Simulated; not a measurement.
# CH5NSn: nudged elastic band

- system: CH5NSn, SMILES N=[CH][SnH3]
- method: RKS PBE0-D4/def2-SVP

One setting was made poor on purpose. It belongs to a series of runs on one base structure; here: band between the two ends. Figures and captions count atoms from 1; the log counts them from 0 in places.

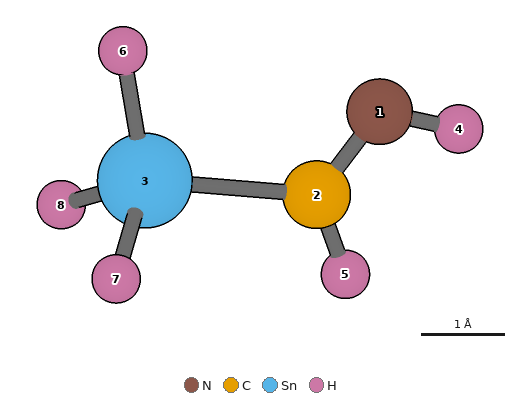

The structure as given in the input (ball-and-stick view, seen at a tilt; atoms are numbered from 1 in the order of the input). Sticks mark near contacts. Bond lengths as drawn: C–H 1.11 Å, C–N 1.27 Å, C–Sn 2.17 Å, H–N 1.03 Å and H–Sn 1.71 to 1.72 Å.

**Input**
```yaml
crystal:
  periodic: [false, false, false]
  atoms:
    - { symbol: "N", position_ang: [-1.296046, 0.973526, -0.849545] }
    - { symbol: C, position_ang: [-0.466137, 0.014372, -0.837811] }
    - { symbol: Sn, position_ang: [0.757765, -0.275164, 0.927492] }
    - { symbol: H, position_ang: [-1.81259, 1.002966, -1.739193] }
    - { symbol: H, position_ang: [-0.336869, -0.68504, -1.691053] }
    - { symbol: H, position_ang: [0.357824, 0.922084, 2.076096] }
    - { symbol: H, position_ang: [2.414877, -0.166553, 0.493407] }
    - { symbol: H, position_ang: [0.473176, -1.843292, 1.564908] }
basis:
  gaussian: { orbitals: def2-SVP }
hamiltonian:
  xc: pbe0
  dispersion: d4
neb:
  order_check: false
  images: 3
  f_tol: 0.05
  max_iterations: 60
  climbing: true
  final_atoms:
    - { symbol: "N", position_ang: [-1.33231512, 0.7089968, -1.33333415] }
    - { symbol: C, position_ang: [-0.44583489, -0.15013782, -1.04930449] }
    - { symbol: Sn, position_ang: [0.68636485, -0.26652406, 0.81244239] }
    - { symbol: H, position_ang: [-1.47539461, 1.37809162, -0.56750489] }
    - { symbol: H, position_ang: [-0.22880331, -0.91150309, -1.82259026] }
    - { symbol: H, position_ang: [0.10187943, 1.02439739, 1.78136903] }
    - { symbol: H, position_ang: [2.36449692, -0.07536913, 0.52290273] }
    - { symbol: H, position_ang: [0.42160672, -1.76505272, 1.60032064] }
  initial_path:
    images:
      - { positions_ang: [[-1.296046, 0.973526, -0.849545], [-0.466137, 0.014372, -0.837811], [0.757765, -0.275164, 0.927492], [-1.81259, 1.002966, -1.739193], [-0.336869, -0.68504, -1.691053], [0.357824, 0.922084, 2.076096], [2.414877, -0.166553, 0.493407], [0.473176, -1.843292, 1.564908]] }
      - { positions_ang: [[-1.17049553, 0.97092658, -0.99603125], [-0.38651477, 0.01376175, -0.92108639], [0.71208632, -0.26593916, 0.87710641], [-1.93813743, 0.94783613, -1.34998939], [-0.23957564, -0.69269728, -1.75953433], [0.30519821, 0.98247998, 2.0091583], [2.43442728, -0.19771782, 0.53885365], [0.37501156, -1.81575118, 1.545824]] }
      - { positions_ang: [[-1.04494507, 0.96832717, -1.1425175], [-0.30689254, 0.01315149, -1.00436178], [0.66640765, -0.25671433, 0.82672082], [-2.06368485, 0.89270626, -0.96078577], [-0.14228227, -0.70035455, -1.82801566], [0.25257241, 1.04287595, 1.9422206], [2.45397756, -0.22888263, 0.5843003], [0.27684712, -1.78821036, 1.52674]] }
      - { positions_ang: [[-1.18863009, 0.83866199, -1.23792583], [-0.37636372, -0.06849316, -1.02683314], [0.67638625, -0.26161919, 0.8195816], [-1.76953973, 1.13539894, -0.76414533], [-0.18554279, -0.80592882, -1.82530296], [0.17722592, 1.03363667, 1.86179481], [2.40923724, -0.15212588, 0.55360151], [0.34922692, -1.77663154, 1.56353032]] }
      - { positions_ang: [[-1.33231512, 0.7089968, -1.33333415], [-0.44583489, -0.15013782, -1.04930449], [0.68636485, -0.26652406, 0.81244239], [-1.47539461, 1.37809162, -0.56750489], [-0.22880331, -0.91150309, -1.82259026], [0.10187943, 1.02439739, 1.78136903], [2.36449692, -0.07536913, 0.52290273], [0.42160672, -1.76505272, 1.60032064]] }
```

Run on 1 thread of Intel Xeon (Sapphire Rapids), 176 GiB of memory available, shared host.

Run as:
```bash
dft run input.yaml --threads 1 --pin off --max-ram 2048MiB --backend cpu --events-out ev --progress --plain --runs-dir out
```

**Log**
```
Engine: dft, x86_64-unknown-linux-gnu
Functional definition: PBE0
  parameter a = 0.25
  parameter kappa = 0.804
  parameter beta = 0.06672455060314922
  exchange = (1 - a)*pbe_x(kappa = kappa, mu = beta*pi^2/3) + a*exact_x
  correlation = pbe_c(beta = beta)
969 factors; integrals over basis functions are off by at most 3.3e-4 eV
mean field evaluation 1: about -8429.3116 eV, gradient 4.0e1 eV
mean field evaluation 2: about -8425.6460 eV, gradient 5.5e1 eV
mean field evaluation 4: about -8432.9670 eV, gradient 3.6e0 eV
mean field evaluation 8: about -8433.0232 eV, gradient 9.0e-2 eV
mean field evaluation 16: about -8433.0232 eV, gradient 3.6e-5 eV
mean field -8433.02322023 eV, -309.9078872350 hartree, gradient 3.6e-5 eV, S^2 0.000000; 0 other end points of the search recorded, 0 dependent functions left out
the calculation of the forces begins
reference -8433.02325017 eV, -309.9078883353 hartree; 20, 20 occupied and 59, 59 virtual orbitals, 969 factors
969 factors; integrals over basis functions are off by at most 4.5e-4 eV
mean field evaluation 32: about -8433.0478 eV, gradient 5.0e-5 eV
mean field -8433.04777773 eV, -309.9087897064 hartree, gradient 5.0e-5 eV, S^2 0.000000; 0 other end points of the search recorded, 0 dependent functions left out
[... from here on the field's lines of each further geometry are left out, up to the last ...]
NEB iter   1: max|band force component| = 1.392e1 eV/Å  barrier→ = 2.4394 eV  barrier← = 2.4642 eV  Δτ_max = 0.1949 Å  (128 SCF iters)
NEB iter   2: max|band force component| = 1.825e0 eV/Å  barrier→ = 1.7539 eV  barrier← = 1.7787 eV  Δτ_max = 0.1812 Å  (96 SCF iters)
NEB iter   3: max|band force component| = 1.614e0 eV/Å  barrier→ = 1.5687 eV  barrier← = 1.5936 eV  Δτ_max = 0.1978 Å  (96 SCF iters)
NEB iter   4: max|band force component| = 1.631e0 eV/Å  barrier→ = 1.2950 eV  barrier← = 1.3198 eV  Δτ_max = 0.1017 Å  (89 SCF iters)
NEB iter   5: max|band force component| = 1.048e0 eV/Å  barrier→ = 1.0891 eV  barrier← = 1.1139 eV  Δτ_max = 0.1012 Å  (91 SCF iters)
NEB iter   6: max|band force component| = 1.050e0 eV/Å  barrier→ = 0.9028 eV  barrier← = 0.9276 eV  Δτ_max = 0.0498 Å  (90 SCF iters)
NEB iter   7: max|band force component| = 6.625e-1 eV/Å  barrier→ = 0.8900 eV  barrier← = 0.9149 eV  Δτ_max = 0.0504 Å  (89 SCF iters)
NEB iter   8: max|band force component| = 1.452e0 eV/Å  barrier→ = 0.9026 eV  barrier← = 0.9275 eV  CI = image 2  Δτ_max = 0.1009 Å  (90 SCF iters)
NEB iter   9: max|band force component| = 1.180e0 eV/Å  barrier→ = 1.0128 eV  barrier← = 1.0376 eV  CI = image 2  Δτ_max = 0.1983 Å  (92 SCF iters)
NEB iter  10: max|band force component| = 9.877e-1 eV/Å  barrier→ = 1.2368 eV  barrier← = 1.2616 eV  CI = image 2  Δτ_max = 0.1577 Å  (88 SCF iters)
NEB iter  11: max|band force component| = 1.197e0 eV/Å  barrier→ = 1.2037 eV  barrier← = 1.2286 eV  CI = image 2  Δτ_max = 0.0725 Å  (88 SCF iters)
NEB iter  12: max|band force component| = 4.009e-1 eV/Å  barrier→ = 1.1429 eV  barrier← = 1.1677 eV  CI = image 2  Δτ_max = 0.0384 Å  (88 SCF iters)
NEB iter  13: max|band force component| = 1.859e-1 eV/Å  barrier→ = 1.1313 eV  barrier← = 1.1562 eV  CI = image 2  Δτ_max = 0.0237 Å  (89 SCF iters)
NEB iter  14: max|band force component| = 9.736e-2 eV/Å  barrier→ = 1.1266 eV  barrier← = 1.1515 eV  CI = image 2  Δτ_max = 0.0186 Å  (91 SCF iters)
the calculation of the forces begins
reference -8432.89693104 eV, -309.9032461928 hartree; 20, 20 occupied and 59, 59 virtual orbitals, 969 factors
969 factors; integrals over basis functions are off by at most 3.3e-4 eV
mean field evaluation 416: about -8431.8727 eV, gradient 8.9e-1 eV
mean field -8431.89963174 eV, -309.8665961198 hartree, gradient 2.3e-5 eV, S^2 0.000000; 1 other end points of the search recorded, 0 dependent functions left out
the calculation of the forces begins
reference -8431.89966068 eV, -309.8665971833 hartree; 20, 20 occupied and 59, 59 virtual orbitals, 969 factors
NEB iter  15: max|band force component| = 4.511e-2 eV/Å  barrier→ = 1.1252 eV  barrier← = 1.1500 eV  CI = image 2  Δτ_max = 0.0000 Å  (158 SCF iters)
```

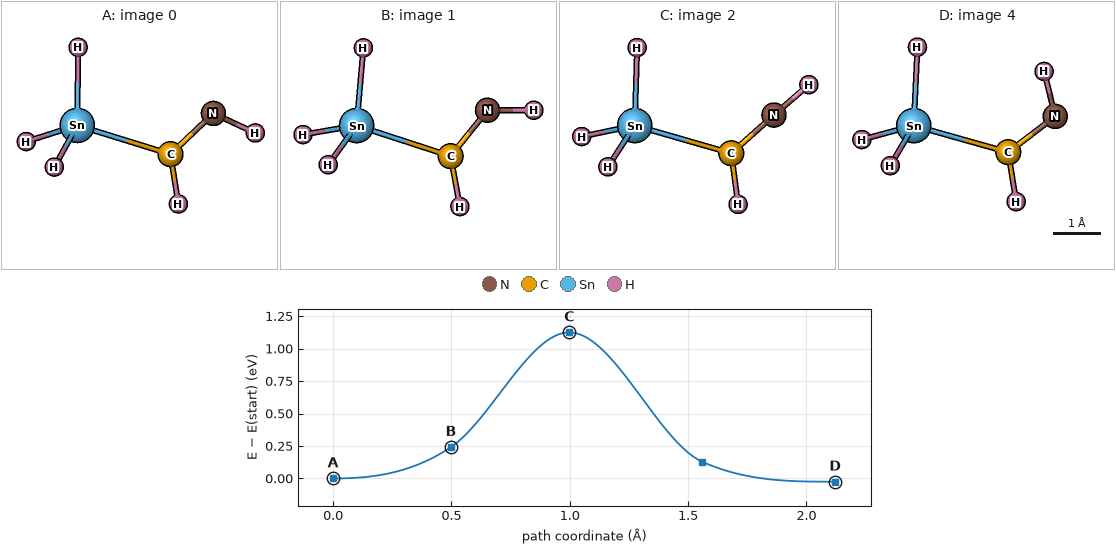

Images of the last band (counted from 0; ball-and-stick, seen at a tilt) above the energy along the path; the line is a cubic interpolation that uses the forces. The highest image is number 2, 1.125 eV above the start and 1.150 eV above the end (the climbing image); the end lies 0.025 eV below the start. The path is 2.12 Å long. The band converged in 15 iterations.

```
Total energy: -8432.01243476 eV, -309.8707415541 hartree
Atom 0 at    -1.307793     0.760101    -1.104625 Å, force    -0.006699    -0.033077     0.001649 eV/Å
Atom 1 at    -0.401991    -0.066303    -1.000536 Å, force     0.008521     0.016168     0.045396 eV/Å
Atom 2 at     0.758978    -0.319972     0.884071 Å, force     0.004347     0.025114    -0.014537 eV/Å
Atom 3 at    -2.048252     1.417068    -1.202445 Å, force     0.008334     0.009144    -0.010813 eV/Å
Atom 4 at    -0.097381    -0.740838    -1.843602 Å, force    -0.007110    -0.004491    -0.020050 eV/Å
Atom 5 at     0.229638     0.905127     1.964789 Å, force     0.004280    -0.004456     0.002432 eV/Å
Atom 6 at     2.455256    -0.155674     0.629068 Å, force    -0.004362    -0.002111     0.004345 eV/Å
Atom 7 at     0.503545    -1.856610     1.617581 Å, force    -0.007310    -0.006292    -0.008423 eV/Å
Dipole moment:    -0.228888     0.117455    -0.206492 e Å
this run last wrote the band of iteration 15 to [file]
```

**The last band as extended XYZ (Å, eV, eV/Å)**
```
8
Properties=species:S:1:pos:R:3:forces:R:3 image=0 energy=-8433.13757
N    -1.2960    0.9735   -0.8495   -0.0013  -0.0006  -0.0032
C    -0.4661    0.0144   -0.8378    0.0020   0.0057   0.0120
Sn    0.7578   -0.2752    0.9275   -0.0024   0.0008  -0.0028
H    -1.8126    1.0030   -1.7392    0.0005   0.0013   0.0031
H    -0.3369   -0.6850   -1.6911    0.0007  -0.0071  -0.0097
H     0.3578    0.9221    2.0761   -0.0008   0.0009   0.0000
H     2.4149   -0.1666    0.4934    0.0006  -0.0006   0.0003
H     0.4732   -1.8433    1.5649    0.0007  -0.0004   0.0002
8
Properties=species:S:1:pos:R:3:forces:R:3 image=1 energy=-8432.89509
N    -1.2675    0.8673   -0.8123    0.1072   0.3746   0.9524
C    -0.4232   -0.0599   -0.9546   -0.0357   0.1024   0.1376
Sn    0.7610   -0.3082    0.8766    0.0083  -0.0003  -0.0327
H    -1.9493    1.2060   -1.4913    0.2572  -0.6811  -0.8118
H    -0.2267   -0.7141   -1.8394   -0.3124   0.2741  -0.0748
H     0.2694    0.9587    1.9166    0.0108  -0.0296  -0.0397
H     2.4547   -0.1910    0.5944   -0.0118  -0.0195  -0.0588
H     0.4737   -1.8158    1.6541   -0.0236  -0.0207  -0.0722
8
Properties=species:S:1:pos:R:3:forces:R:3 image=2 energy=-8432.01241
N    -1.3078    0.7601   -1.1046   -0.0067  -0.0331   0.0016
C    -0.4020   -0.0663   -1.0005    0.0085   0.0162   0.0454
Sn    0.7590   -0.3200    0.8841    0.0043   0.0251  -0.0145
H    -2.0483    1.4171   -1.2024    0.0083   0.0091  -0.0108
H    -0.0974   -0.7408   -1.8436   -0.0071  -0.0045  -0.0200
H     0.2296    0.9051    1.9648    0.0043  -0.0045   0.0024
H     2.4553   -0.1557    0.6291   -0.0044  -0.0021   0.0043
H     0.5035   -1.8566    1.6176   -0.0073  -0.0063  -0.0084
8
Properties=species:S:1:pos:R:3:forces:R:3 image=3 energy=-8433.00870
N    -1.3735    0.6870   -1.4188   -0.1392  -0.1978  -0.6436
C    -0.4367   -0.0555   -1.0144   -0.0427   0.0356  -0.0324
Sn    0.7057   -0.2732    0.8698   -0.1088   0.1104  -0.0075
H    -1.8132    1.4015   -0.8399    0.4425  -0.0803   0.7104
H    -0.0846   -0.7758   -1.7810    0.0830  -0.0346   0.1033
H     0.2504    0.9485    1.9781   -0.0272   0.0529   0.0456
H     2.3987   -0.1717    0.5668   -0.1239   0.0479  -0.0815
H     0.4452   -1.8179    1.5836   -0.0838   0.0659  -0.0943
8
Properties=species:S:1:pos:R:3:forces:R:3 image=4 energy=-8433.16242
N    -1.3323    0.7090   -1.3333    0.0041  -0.0028   0.0040
C    -0.4458   -0.1501   -1.0493    0.0012  -0.0073  -0.0106
Sn    0.6864   -0.2665    0.8124   -0.0031   0.0030   0.0001
H    -1.4754    1.3781   -0.5675   -0.0053   0.0074   0.0032
H    -0.2288   -0.9115   -1.8226    0.0053   0.0004   0.0094
H     0.1019    1.0244    1.7814    0.0015   0.0000   0.0011
H     2.3645   -0.0754    0.5229   -0.0025  -0.0013  -0.0031
H     0.4216   -1.7651    1.6003   -0.0011   0.0006  -0.0041
```

**Results in brief**

- outcome: converged
- highest image above the start: 1.125 eV
- highest image above the end: 1.150 eV
- wall time: 2.8 min
- peak memory: 0.17 GiB

**Notes**

A deliberately poor setting: few images. Whether the highest image is a saddle point, and of what order, was not checked.
